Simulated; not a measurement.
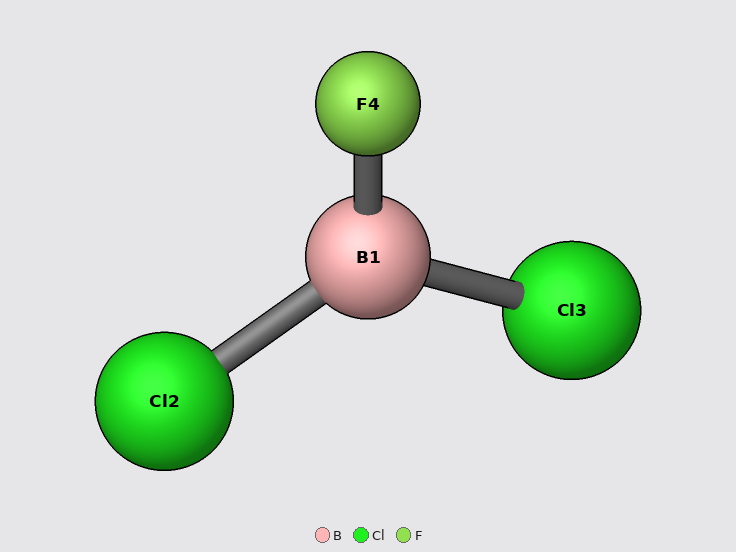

Atoms carry their numbers in the input. The computed structure is the end point of a PBE0-D4/def2-TZVP optimisation.

List the bonds and their lengths.

```
  bond  length (Å)
B1–Cl2       1.739
B1–Cl3       1.739
 B1–F4       1.310
```

Time and hardware: the PBE0-D4/def2-TZVP relaxation behind this (4 atoms in its input) needed 6.5 s of wall time on 4 threads of Arm Neoverse V2. The host was shared with other jobs. The program was a development build.
